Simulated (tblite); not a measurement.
**Molecular dynamics, with input and output: C$_{4}$H$_{6}$F$_{4}$O**

C$_{4}$H$_{6}$F$_{4}$O, computed with GFN2-xTB Langevin dynamics, gas phase (tblite 0.8.0).

It belongs to a series of runs on one base structure; here: constitutional isomer.

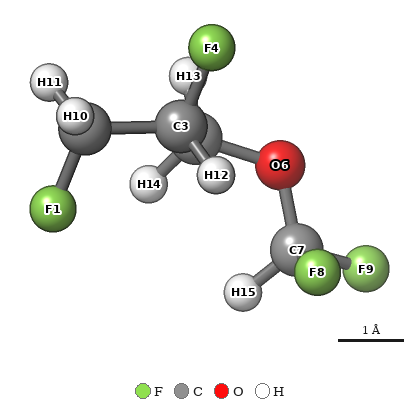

Figure 1. The starting structure (ball-and-stick view, seen at a tilt; atoms are numbered from 1 in the order of the input).

Input file:
```
{"job": {"kind": "md", "xc": "GFN2-xTB", "basis": "xTB", "temperature": 300, "steps": 2000, "every": 50}, "charge": 0, "multiplicity": 1}
F     -1.601988     0.605467    -1.846242
C     -1.997188    -0.174847    -0.794707
C     -0.761920    -0.675307    -0.041269
F     -1.200280    -1.545010     0.928517
C      0.002169     0.486120     0.610773
O      1.348229     0.178152     0.924880
C      2.236806     0.261673    -0.085111
F      2.263679    -0.870352    -0.842687
F      3.461812     0.381097     0.435654
H     -2.567549    -1.016707    -1.197301
H     -2.629539     0.439495    -0.145975
H     -0.112357    -1.250920    -0.711924
H     -0.465016     0.725173     1.569032
H     -0.039181     1.359130    -0.053199
H      2.057908     1.104824    -0.783663
```

The first line tells a small driver script what to run in tblite; the rest is the geometry in Å.

Machine: 1 CPU thread, shared host.

Command:
```bash
OMP_NUM_THREADS=1 python <driver script> task.json out
```

Output:
```
t/fs     T/K      E/eV
    0.0   239.3   -942.14229
   25.0   161.2   -941.85148
   50.0   210.6   -941.86826
   75.0   186.2   -941.74010
  100.0   278.4   -941.71362
  125.0   216.4   -941.59980
  150.0   251.9   -941.60504
  175.0   387.2   -941.73889
  200.0   277.0   -941.63411
  225.0   258.3   -941.60261
  250.0   270.3   -941.58027
  275.0   323.8   -941.61335
  300.0   363.3   -941.26156
  325.0   416.8   -941.26643
  350.0   439.6   -941.44413
  375.0   484.3   -941.64694
  400.0   332.6   -941.35042
  425.0   426.8   -941.38968
  450.0   372.6   -941.33006
  475.0   360.7   -941.27273
  500.0   528.9   -941.59008
  525.0   349.6   -941.40665
  550.0   319.6   -941.28222
  575.0   276.1   -941.22749
  600.0   317.9   -941.56190
  625.0   295.3   -941.31200
  650.0   460.4   -941.50916
  675.0   325.2   -941.28171
  700.0   477.4   -941.59345
  725.0   377.9   -941.40688
  750.0   632.6   -941.61119
  775.0   394.1   -941.48905
  800.0   416.6   -941.39906
  825.0   284.7   -941.42985
  850.0   301.5   -941.50393
  875.0   304.5   -941.46161
  900.0   339.1   -941.14196
  925.0   344.9   -941.23403
  950.0   366.4   -941.28906
  975.0   377.1   -941.48015
 1000.0   308.5   -941.44283
```

Trajectory as extended XYZ (Å, eV, eV/Å), 7 of the 41 frames kept, from step=0 to step=40:
```
15
Properties=species:S:1:pos:R:3:forces:R:3 step=0 time_fs=0.0 energy=-942.14229 temperature=239.3
F    -1.6020    0.6055   -1.8462    0.0009   0.0071   0.0047
C    -1.9972   -0.1748   -0.7947    0.0004   0.0010   0.0017
C    -0.7619   -0.6753   -0.0413    0.0016   0.0004   0.0025
F    -1.2003   -1.5450    0.9285    0.0011   0.0025   0.0021
C     0.0022    0.4861    0.6108   -0.0006   0.0004  -0.0006
O     1.3482    0.1782    0.9249   -0.0016   0.0023  -0.0003
C     2.2368    0.2617   -0.0851   -0.0036   0.0020  -0.0017
F     2.2637   -0.8704   -0.8427   -0.0027  -0.0060  -0.0017
F     3.4618    0.3811    0.4357    0.0068   0.0017   0.0020
H    -2.5675   -1.0167   -1.1973    0.0013   0.0026  -0.0060
H    -2.6295    0.4395   -0.1460   -0.0084  -0.0036  -0.0015
H    -0.1124   -1.2509   -0.7119    0.0057  -0.0003   0.0073
H    -0.4650    0.7252    1.5690   -0.0012  -0.0068   0.0009
H    -0.0392    1.3591   -0.0532    0.0023  -0.0031  -0.0074
H     2.0579    1.1048   -0.7837   -0.0019  -0.0002  -0.0020
15
Properties=species:S:1:pos:R:3:forces:R:3 step=7 time_fs=175.0 energy=-941.73889 temperature=387.2
F    -1.1778    0.9518   -1.9053   -0.0548  -1.0917   0.7987
C    -1.7410   -0.0578   -1.1208   -0.2254   0.4535   1.4479
C    -0.8090   -0.6430    0.0202    0.0362  -0.4087  -1.5643
F    -1.5700   -1.3197    0.9503   -0.1413   0.2425  -0.5505
C    -0.0582    0.4647    0.6867    1.5134   1.1371   0.4693
O     1.3225    0.0967    0.9630   -0.9825   0.0681   0.3757
C     2.1450   -0.0211   -0.0670    0.7215   1.9165  -0.9899
F     2.2401   -1.2350   -0.5922    0.1440  -1.0697   0.0037
F     3.3951    0.3563    0.3207   -0.1734  -0.4615   0.1420
H    -2.1047   -0.8479   -1.7888   -0.0756   0.3482   0.2240
H    -2.5082    0.4485   -0.4722   -0.0184  -0.3977  -1.0709
H    -0.1021   -1.3866   -0.4020   -0.2938   0.1357   0.1624
H    -0.4084    0.6407    1.7129   -0.2685   0.1195  -0.3609
H    -0.0816    1.4158    0.0641    0.1038  -0.9058   0.7003
H     1.9278    0.6585   -0.9354   -0.2852  -0.0860   0.2124
15
Properties=species:S:1:pos:R:3:forces:R:3 step=13 time_fs=325.0 energy=-941.26643 temperature=416.8
F    -0.9482    0.5230   -2.2602   -0.9177  -0.3485   1.7989
C    -1.7178    0.2110   -1.0953   -1.8847  -1.1849  -1.3411
C    -0.8403   -0.4724   -0.0736   -0.2454  -1.3311  -0.0009
F    -1.5395   -1.1576    1.0113    0.6618   1.0702  -2.0887
C    -0.0304    0.6389    0.5600    0.9101  -2.3930   2.5395
O     1.2443    0.1128    1.0173   -0.8944   0.4088  -0.5164
C     2.0220   -0.1489   -0.0301    1.8554  -0.2818   0.6424
F     2.3102   -1.4972   -0.0769    0.0080   1.0333  -0.2350
F     3.2137    0.5207    0.1818   -0.2281  -0.7391  -0.2163
H    -2.5421   -0.5670   -1.4482    1.2583   1.7135   0.4773
H    -2.1338    1.1355   -0.6528   -0.0579  -0.3343  -0.7185
H    -0.3274   -1.2901   -0.6879   -0.0226   0.7981   1.2857
H    -0.5157    0.8689    1.5242   -0.0052   0.4610  -0.5192
H     0.2000    1.4299   -0.0787   -0.1744   1.4321  -0.9289
H     1.7010    0.2052   -1.0159   -0.2633  -0.3042  -0.1789
15
Properties=species:S:1:pos:R:3:forces:R:3 step=20 time_fs=500.0 energy=-941.59008 temperature=528.9
F    -1.2998    1.0254   -1.9726   -0.0876   0.1186  -0.0148
C    -2.0095    0.2904   -1.0876   -0.1154  -0.6740   1.6119
C    -1.0510   -0.5002   -0.1000    0.8178   1.0935  -0.9480
F    -1.7642   -0.7546    1.0020   -0.9888  -0.7297   0.7861
C     0.1433    0.3461    0.3798    0.7001   0.7989  -2.0778
O     1.2982   -0.3588    0.7653   -0.8229  -0.3895  -0.0648
C     2.2722   -0.4484   -0.1343    0.4390   1.3065   0.0594
F     2.8740   -1.5998    0.0601    0.4932  -0.7479  -0.6182
F     3.2382    0.5088    0.1991   -0.3296  -0.3745  -0.5734
H    -2.6797   -0.3945   -1.6268    0.2983   0.0847  -0.0222
H    -2.6489    0.9265   -0.4050    0.6841  -0.1425  -0.8450
H    -0.6076   -1.4209   -0.4779   -0.4579  -0.3620  -0.3010
H    -0.1027    0.8658    1.2295   -1.0993   1.1572   2.3058
H     0.4102    1.1570   -0.3415   -0.1030  -0.6351  -0.0644
H     1.9475   -0.2287   -1.2035    0.5721  -0.5044   0.7661
15
Properties=species:S:1:pos:R:3:forces:R:3 step=27 time_fs=675.0 energy=-941.28171 temperature=325.2
F    -1.5230    0.8866   -1.7257   -0.6229   0.1518   1.5878
C    -2.0661    0.7181   -0.4077    1.8994   0.9172  -0.6684
C    -1.1011   -0.2881    0.3069   -0.6082  -0.1887  -2.3544
F    -1.7211   -0.6163    1.4672    0.2019  -0.6089   0.0633
C     0.3006    0.2629    0.5323    0.7559   1.8670  -0.2675
O     1.3099   -0.7357    0.3498   -0.7723  -0.6881   1.9948
C     2.3323   -0.6787   -0.4834   -1.0340   2.7219  -2.7112
F     3.1883   -1.5926   -0.2476    1.4659  -1.5299   0.9335
F     2.9992    0.5543   -0.5104   -0.0190  -0.2119   0.8978
H    -3.0853    0.3907   -0.5855    0.0249  -0.2012   0.3780
H    -1.9885    1.6876    0.1614   -0.3390  -0.5951  -0.8755
H    -0.9941   -1.1138   -0.4876   -0.3180   0.1760   1.5823
H     0.3053    0.7617    1.5840    0.4734  -0.9521  -1.4642
H     0.5557    1.0488   -0.2495   -0.6239  -0.4301   0.8624
H     2.0845   -0.7176   -1.5786   -0.4841  -0.4281   0.0413
15
Properties=species:S:1:pos:R:3:forces:R:3 step=33 time_fs=825.0 energy=-941.42985 temperature=284.7
F    -2.1240    1.1153   -1.1672    0.0949   0.0586   1.1176
C    -2.0010    0.7253    0.1590   -1.7785  -0.9979  -0.5387
C    -0.8709   -0.2092    0.3573    1.6235  -0.9661   1.7548
F    -1.0286   -0.7281    1.6476   -0.6926  -0.3708  -0.1265
C     0.4890    0.5117    0.5232    0.7441  -1.6141  -1.2109
O     1.5292   -0.5058    0.4961    0.2739   0.5824  -0.4052
C     2.0383   -0.7356   -0.7163    1.4185  -1.5108  -1.2626
F     2.9876   -1.7516   -0.6784   -1.0825   0.4152   0.6421
F     2.7996    0.2469   -1.2774   -0.4200   0.7589   0.5172
H    -2.9125    0.1615    0.4801    0.0926   0.2497  -0.7063
H    -1.9363    1.5014    0.8863    0.2408   1.3395  -0.0727
H    -0.8629   -1.1265   -0.2967    0.1771   1.0306   0.2393
H     0.7070    1.0354    1.4469   -0.7171  -0.0091   0.1873
H     0.6055    1.1401   -0.3292    0.2869   0.8811  -0.6353
H     1.3584   -1.0437   -1.5510   -0.2618   0.1530   0.4998
15
Properties=species:S:1:pos:R:3:forces:R:3 step=40 time_fs=1000.0 energy=-941.44283 temperature=308.5
F    -1.9191    1.3827   -0.6952    0.4241   0.6257  -2.0422
C    -2.0354    0.6472    0.3809    1.6753   0.3979   3.5640
C    -0.7280   -0.2915    0.6923   -2.1882   0.5199  -0.6177
F    -0.9068   -0.7152    1.9918    0.2292   0.3147  -0.1266
C     0.5844    0.4732    0.5046    0.4554   0.7197   0.8789
O     1.6691   -0.3721    0.2711    1.4842  -1.0478  -0.6491
C     1.9265   -0.8880   -0.9578   -1.2601  -0.1841  -0.9463
F     2.9736   -1.6922   -0.9273    0.1878  -0.4642   0.5894
F     2.3148    0.0505   -1.8919   -0.6567   0.0384   0.4793
H    -3.0246    0.2020    0.3935    0.1855  -0.6600  -0.0028
H    -1.9850    1.4285    1.2441   -0.2469  -1.1413  -0.7968
H    -0.7895   -1.2311    0.1109    0.2150   0.4049  -0.1092
H     0.9684    0.9192    1.4756   -1.0646  -0.1176  -0.7473
H     0.5679    1.2616   -0.2693   -0.4650  -0.2480   0.2138
H     1.0301   -1.4876   -1.4063    1.0250   0.8419   0.3127
```

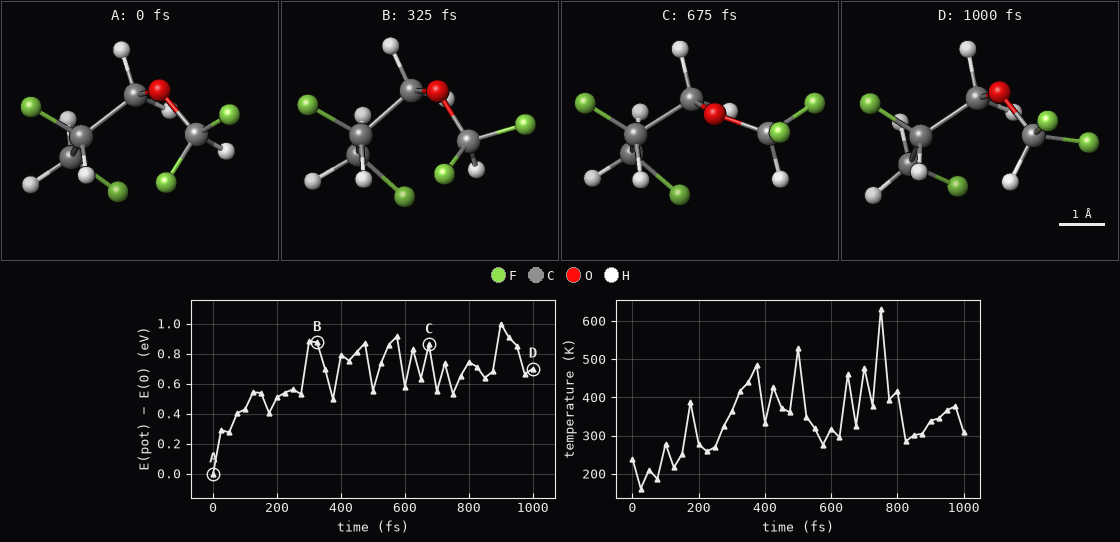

Figure 2. Frames of the molecular dynamics (ball-and-stick, seen at a tilt) above the curves, on which the letters mark them. The trajectory kept here has 41 frames over 1000 fs. The temperature starts at 239 K, ranges from 161 to 633 K and averages 371 K over the second half. The potential energy ends 0.699 eV above its first value. After an unweighted best fit of the last frame on the first, the root-mean-square displacement is 0.78 Å, and F8 has moved furthest (1.77 Å).

Key numbers:

| quantity | value |
| --- | --- |
| outcome | finished |
| mean temperature over the second half | 371 K |
| trajectory | 41 frames kept, 1000 fs |
| wall time | 39 s |
| peak memory | 0.18 GiB |
